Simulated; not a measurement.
**Nudged elastic band of SiH₅**

- system: SiH₅, multiplicity 2
- method: UKS PBE0/def2-SVP

One setting was made poor on purpose. It belongs to a series of runs on one base structure; here: band between the two ends.

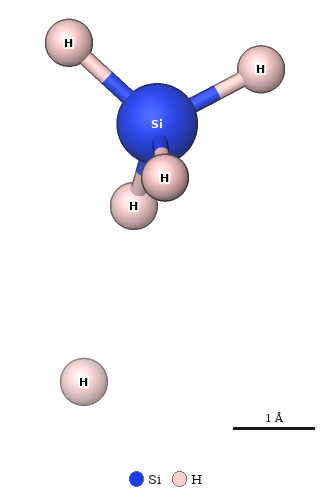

Figure 1. The starting structure (ball-and-stick view, seen at an oblique angle). Bond lengths as drawn: H–Si 1.49 Å.

Input file
```yaml
crystal:
  periodic: [false, false, false]
  atoms:
    - { symbol: Si, position_ang: [0.000303, 0.0, -0.295349] }
    - { symbol: H, position_ang: [6.4e-05, 0.0, 1.197529] }
    - { symbol: H, position_ang: [1.40757, 0.0, -0.792785] }
    - { symbol: H, position_ang: [-0.703227, 1.218657, -0.793105] }
    - { symbol: H, position_ang: [-0.703227, -1.218657, -0.793105] }
    - { symbol: H, position_ang: [-8.1e-05, 0.0, 4.398216] }
magnetization:
  spin_polarized: true
  initial_magnetization: 1
basis:
  gaussian: { orbitals: def2-SVP }
hamiltonian:
  xc: pbe0
neb:
  order_check: false
  images: 7
  f_tol: 0.03
  max_iterations: 60
  initial_path: linear
  final_atoms:
    - { symbol: Si, position_ang: [0.00058216, 0.0, -0.58921069] }
    - { symbol: H, position_ang: [8.893e-05, 0.0, 2.92975335] }
    - { symbol: H, position_ang: [1.42535833, 0.0, -1.03748679] }
    - { symbol: H, position_ang: [-0.71207662, 1.234044, -1.03663163] }
    - { symbol: H, position_ang: [-0.71207662, -1.234044, -1.03663163] }
    - { symbol: H, position_ang: [-0.00047418, 0.0, 3.69160838] }
```

Run as:
```bash
dft run input.yaml --threads 1 --pin off --max-ram 2048MiB --backend cpu --events-out ev --progress --plain --runs-dir out
```

What the program printed
```
Engine: dft, aarch64-unknown-linux-gnu
Functional definition: PBE0
  parameter a = 0.25
  parameter kappa = 0.804
  parameter beta = 0.06672455060314922
  exchange = (1 - a)*pbe_x(kappa = kappa, mu = beta*pi^2/3) + a*exact_x
  correlation = pbe_c(beta = beta)
447 factors; integrals over basis functions are off by at most 1.6e-4 eV
mean field evaluation 1: about -7949.6836 eV, gradient 4.7e0 eV
mean field evaluation 2: about -7949.8767 eV, gradient 1.3e0 eV
mean field evaluation 4: about -7949.8908 eV, gradient 2.9e-2 eV
mean field evaluation 8: about -7949.8917 eV, gradient 8.6e-4 eV
mean field -7949.89171650 eV, -292.1531319511 hartree, gradient 1.6e-5 eV, S^2 0.750002; 0 other end points of the search recorded, 0 dependent functions left out
the calculation of the forces begins
reference -7949.89174684 eV, -292.1531330664 hartree; 10, 9 occupied and 33, 34 virtual orbitals, 447 factors
449 factors; integrals over basis functions are off by at most 2.9e-4 eV
mean field evaluation 16: about -7950.3584 eV, gradient 1.4e0 eV
mean field -7950.37640481 eV, -292.1709439183 hartree, gradient 7.6e-5 eV, S^2 0.752419; 0 other end points of the search recorded, 0 dependent functions left out
[... from here on the field's lines of each further geometry are left out, up to the last ...]
NEB iter   1: max|band force component| = 2.519e0 eV/Å  barrier→ = 2.6718 eV  barrier← = 3.1565 eV  Δτ_max = 0.2000 Å  (280 SCF iters)
NEB iter   2: max|band force component| = 2.979e0 eV/Å  barrier→ = 2.1902 eV  barrier← = 2.6749 eV  Δτ_max = 0.2000 Å  (200 SCF iters)
NEB iter   3: max|band force component| = 3.673e0 eV/Å  barrier→ = 1.3642 eV  barrier← = 1.8488 eV  Δτ_max = 0.1017 Å  (188 SCF iters)
NEB iter   4: max|band force component| = 3.195e0 eV/Å  barrier→ = 1.0978 eV  barrier← = 1.5825 eV  Δτ_max = 0.2000 Å  (172 SCF iters)
NEB iter   5: max|band force component| = 2.841e0 eV/Å  barrier→ = 0.7443 eV  barrier← = 1.2289 eV  Δτ_max = 0.2000 Å  (165 SCF iters)
NEB iter   6: max|band force component| = 4.818e0 eV/Å  barrier→ = 0.5025 eV  barrier← = 0.9872 eV  Δτ_max = 0.1044 Å  (172 SCF iters)
NEB iter   7: max|band force component| = 1.929e0 eV/Å  barrier→ = 0.1813 eV  barrier← = 0.6660 eV  Δτ_max = 0.1015 Å  (159 SCF iters)
NEB iter   8: max|band force component| = 1.557e0 eV/Å  barrier→ = 0.0940 eV  barrier← = 0.5787 eV  Δτ_max = 0.1873 Å  (157 SCF iters)
NEB iter   9: max|band force component| = 1.781e0 eV/Å  barrier→ = 0.0988 eV  barrier← = 0.5835 eV  Δτ_max = 0.0934 Å  (160 SCF iters)
NEB iter  10: max|band force component| = 2.312e0 eV/Å  barrier→ = 0.0730 eV  barrier← = 0.5577 eV  Δτ_max = 0.1260 Å  (152 SCF iters)
NEB iter  11: max|band force component| = 1.042e0 eV/Å  barrier→ = 0.0754 eV  barrier← = 0.5601 eV  Δτ_max = 0.1850 Å  (161 SCF iters)
NEB iter  12: max|band force component| = 1.448e0 eV/Å  barrier→ = 0.1538 eV  barrier← = 0.6385 eV  Δτ_max = 0.0909 Å  (158 SCF iters)
NEB iter  13: max|band force component| = 2.713e-1 eV/Å  barrier→ = 0.0655 eV  barrier← = 0.5501 eV  CI = image 3  Δτ_max = 0.1871 Å  (143 SCF iters)
NEB iter  14: max|band force component| = 2.592e-1 eV/Å  barrier→ = 0.0927 eV  barrier← = 0.5774 eV  CI = image 3  Δτ_max = 0.1871 Å  (160 SCF iters)
NEB iter  15: max|band force component| = 1.041e0 eV/Å  barrier→ = 0.0941 eV  barrier← = 0.5788 eV  CI = image 3  Δτ_max = 0.0936 Å  (160 SCF iters)
NEB iter  16: max|band force component| = 1.116e-1 eV/Å  barrier→ = 0.0977 eV  barrier← = 0.5824 eV  CI = image 3  Δτ_max = 0.0100 Å  (152 SCF iters)
NEB iter  17: max|band force component| = 3.391e-2 eV/Å  barrier→ = 0.0975 eV  barrier← = 0.5822 eV  CI = image 3  Δτ_max = 0.0107 Å  (133 SCF iters)
the calculation of the forces begins
reference -7950.37152583 eV, -292.1707646187 hartree; 10, 9 occupied and 33, 34 virtual orbitals, 449 factors
451 factors; integrals over basis functions are off by at most 2.2e-3 eV
mean field -7949.79412051 eV, -292.1495453647 hartree, gradient 1.4e-5 eV, S^2 0.755137; 1 other end points of the search recorded, 0 dependent functions left out
the calculation of the forces begins
reference -7949.79414646 eV, -292.1495463183 hartree; 10, 9 occupied and 33, 34 virtual orbitals, 451 factors
NEB iter  18: max|band force component| = 4.652e-3 eV/Å  barrier→ = 0.0976 eV  barrier← = 0.5823 eV  CI = image 3  Δτ_max = 0.0000 Å  (302 SCF iters)
```

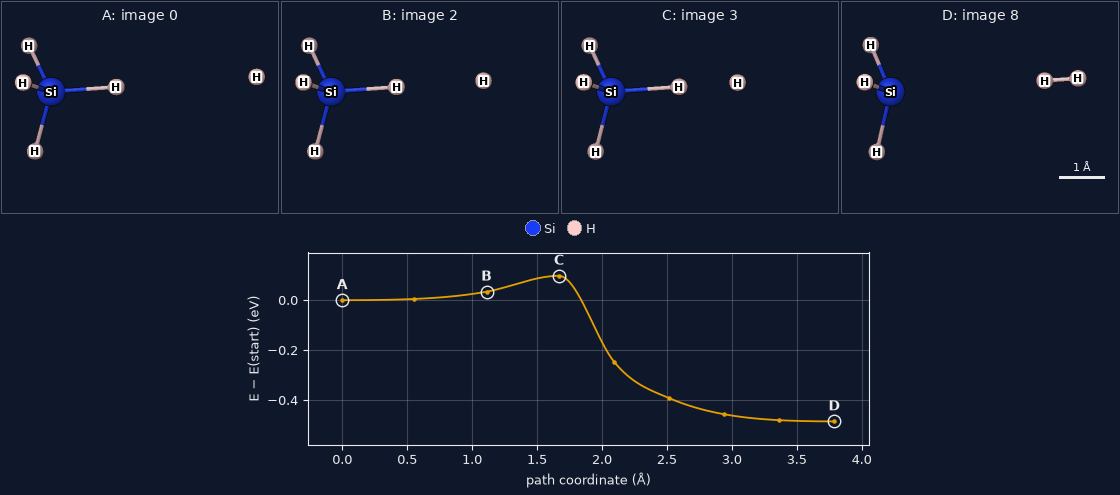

Figure 2. Images of the last band (counted from 0; ball-and-stick, seen at an oblique angle) above the energy along the path; the line is a cubic interpolation that uses the forces. The highest image is number 3, 0.098 eV above the start and 0.582 eV above the end (the climbing image); the end lies 0.485 eV below the start. The path is 3.79 Å long. The band converged in 18 iterations.

```
Total energy: -7949.79414646 eV, -292.1495463183 hartree
Atom 0 at     0.000320    -0.000000    -0.011332 Å, force    -0.000022     0.000000    -0.004521 eV/Å
Atom 1 at     0.000027     0.000000     1.543596 Å, force     0.000030    -0.000000     0.002175 eV/Å
Atom 2 at     1.412490    -0.000000    -0.495697 Å, force     0.000252    -0.000000    -0.000084 eV/Å
Atom 3 at    -0.705632     1.222896    -0.496089 Å, force    -0.000127     0.000219    -0.000106 eV/Å
Atom 4 at    -0.705632    -1.222896    -0.496090 Å, force    -0.000127    -0.000219    -0.000106 eV/Å
Atom 5 at    -0.000171     0.000000     2.877014 Å, force    -0.000006    -0.000000     0.002643 eV/Å
Dipole moment:     0.000019     0.000000    -0.102031 e Å
this run last wrote the band of iteration 18 to [file]
```

The last band as extended XYZ (Å, eV, eV/Å)
```
6
Properties=species:S:1:pos:R:3:forces:R:3 image=0 energy=-7949.89172
Si    0.0003    0.0000   -0.2953   -0.0001   0.0000   0.0033
H     0.0001    0.0000    1.1975    0.0000   0.0000   0.0000
H     1.4076    0.0000   -0.7928    0.0039   0.0000  -0.0012
H    -0.7032    1.2187   -0.7931   -0.0019   0.0034  -0.0013
H    -0.7032   -1.2187   -0.7931   -0.0019  -0.0034  -0.0013
H    -0.0001    0.0000    4.3982    0.0000   0.0000   0.0004
6
Properties=species:S:1:pos:R:3:forces:R:3 image=1 energy=-7949.88670
Si    0.0003    0.0000   -0.1944    0.0000   0.0000  -0.0040
H     0.0002    0.0000    1.2983    0.0000   0.0000  -0.0042
H     1.4081    0.0000   -0.6909   -0.0001   0.0000  -0.0042
H    -0.7035    1.2191   -0.6911    0.0000   0.0000  -0.0042
H    -0.7035   -1.2191   -0.6911    0.0000   0.0000  -0.0042
H    -0.0003    0.0000    3.8905    0.0000   0.0000   0.0207
6
Properties=species:S:1:pos:R:3:forces:R:3 image=2 energy=-7949.85754
Si    0.0003    0.0000   -0.0962    0.0000   0.0000  -0.0138
H     0.0001    0.0000    1.3997    0.0000   0.0000  -0.0247
H     1.4096    0.0000   -0.5881   -0.0005   0.0000  -0.0155
H    -0.7042    1.2204   -0.5884    0.0002  -0.0004  -0.0155
H    -0.7042   -1.2204   -0.5884    0.0002   0.0004  -0.0155
H    -0.0002    0.0000    3.3828    0.0000   0.0000   0.0850
6
Properties=species:S:1:pos:R:3:forces:R:3 image=3 energy=-7949.79412
Si    0.0003    0.0000   -0.0113    0.0000   0.0000  -0.0045
H     0.0000    0.0000    1.5436    0.0000   0.0000   0.0022
H     1.4125    0.0000   -0.4957    0.0003   0.0000  -0.0001
H    -0.7056    1.2229   -0.4961   -0.0001   0.0002  -0.0001
H    -0.7056   -1.2229   -0.4961   -0.0001  -0.0002  -0.0001
H    -0.0002    0.0000    2.8770    0.0000   0.0000   0.0026
6
Properties=species:S:1:pos:R:3:forces:R:3 image=4 energy=-7950.13742
Si    0.0003    0.0000   -0.1238    0.0001   0.0000  -0.2155
H     0.0000    0.0000    1.9214   -0.0001   0.0000   0.7295
H     1.4304    0.0000   -0.5391    0.0386   0.0000  -0.0861
H    -0.7146    1.2384   -0.5395   -0.0193   0.0334  -0.0861
H    -0.7146   -1.2384   -0.5395   -0.0193  -0.0334  -0.0861
H    -0.0002    0.0000    2.7420    0.0000   0.0000  -0.2557
6
Properties=species:S:1:pos:R:3:forces:R:3 image=5 energy=-7950.28336
Si    0.0004    0.0000   -0.2472    0.0000   0.0000  -0.0646
H    -0.0001    0.0000    2.1895    0.0000   0.0000   0.1404
H     1.4332    0.0000   -0.6609    0.0016   0.0000  -0.0639
H    -0.7159    1.2408   -0.6613   -0.0007   0.0014  -0.0638
H    -0.7159   -1.2408   -0.6613   -0.0007  -0.0014  -0.0638
H    -0.0002    0.0000    2.9625    0.0000   0.0000   0.1157
6
Properties=species:S:1:pos:R:3:forces:R:3 image=6 energy=-7950.34789
Si    0.0004    0.0000   -0.3564    0.0000   0.0000  -0.0243
H    -0.0002    0.0000    2.4381    0.0000   0.0000   0.0550
H     1.4294    0.0000   -0.7877   -0.0007   0.0000  -0.0279
H    -0.7139    1.2375   -0.7881    0.0003  -0.0006  -0.0279
H    -0.7139   -1.2375   -0.7881    0.0003   0.0006  -0.0279
H    -0.0004    0.0000    3.2035    0.0000   0.0000   0.0530
6
Properties=species:S:1:pos:R:3:forces:R:3 image=7 energy=-7950.37150
Si    0.0005    0.0000   -0.4710    0.0000   0.0000  -0.0071
H    -0.0003    0.0000    2.6843    0.0000   0.0000   0.0156
H     1.4269    0.0000   -0.9128   -0.0002   0.0000  -0.0079
H    -0.7126    1.2352   -0.9131    0.0001  -0.0002  -0.0079
H    -0.7126   -1.2352   -0.9131    0.0001   0.0002  -0.0079
H    -0.0005    0.0000    3.4472    0.0000   0.0000   0.0152
6
Properties=species:S:1:pos:R:3:forces:R:3 image=8 energy=-7950.37640
Si    0.0008    0.0000   -0.5892    0.0000   0.0000  -0.0076
H    -0.0003    0.0000    2.9298    0.0000   0.0000   0.0031
H     1.4256    0.0000   -1.0373   -0.0001   0.0000   0.0020
H    -0.7118    1.2340   -1.0367    0.0000  -0.0001   0.0020
H    -0.7118   -1.2340   -1.0367    0.0000   0.0001   0.0020
H    -0.0010    0.0000    3.6916    0.0000   0.0000  -0.0016
```

Results in brief

```csv
quantity,value
outcome,converged
"highest image above the start",0.098 eV
"highest image above the end",0.582 eV
hardware,"1 thread of Arm Neoverse V1, 24 GiB of memory available, shared host"
wall time,2.2 min
peak memory,0.1 GiB
```

Remarks

A deliberately poor setting: straight start. Whether the highest image is a saddle point, and of what order, was not checked.
